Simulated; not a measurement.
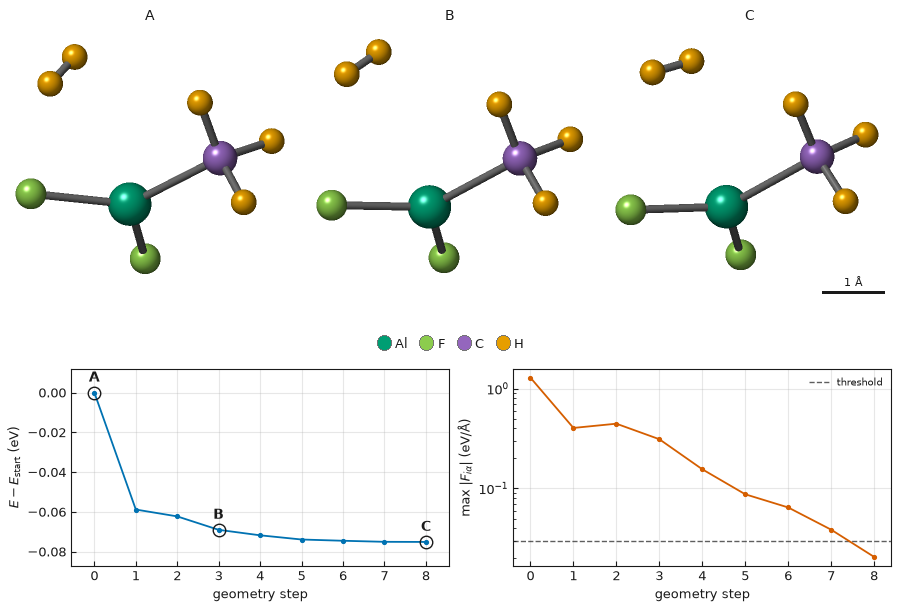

Frames of a relaxation of CH$_{5}$AlF$_{2}$, marked on the history of the run. The picture is a ball-and-stick view, seen at a tilt.

The run was meant to prepare an end point of a later path (reaction) calculation, from a guessed geometry; whether the relaxed structure still is that end point isn't judged here.

Theory: RKS revPBE-D4/6-31G*. Settings: no spin polarisation; force threshold 0.03 eV/Å; at most 50 steps.

Describe the path.

Answer. Over 8 geometry steps the energy falls by 0.075 eV. Largest force component: 1.3 eV/Å at the start, 0.021 eV/Å at the end. The largest move after the best rigid fit is that of an F atom, 0.32 Å. By element the largest moves are F 0.32 Å, H 0.29 Å, Al 0.08 Å, C 0.06 Å. Near-neighbour distances that change, for instance: H–H 0.713 → 0.750 Å, Al–F 1.685 → 1.676 Å. From step 0 to 3: an F atom moves most (0.23 Å), energy −0.069 eV. From step 3 to 8: an H atom moves most (0.26 Å), energy −0.006 eV.

Run time: the revPBE-D4/6-31G* relaxation behind this (9 atoms in its input) took 11 s on one thread of Intel Xeon 6975P-C (Granite Rapids), with a peak memory of 0.17 GiB. The host was shared, and the program was a development build.
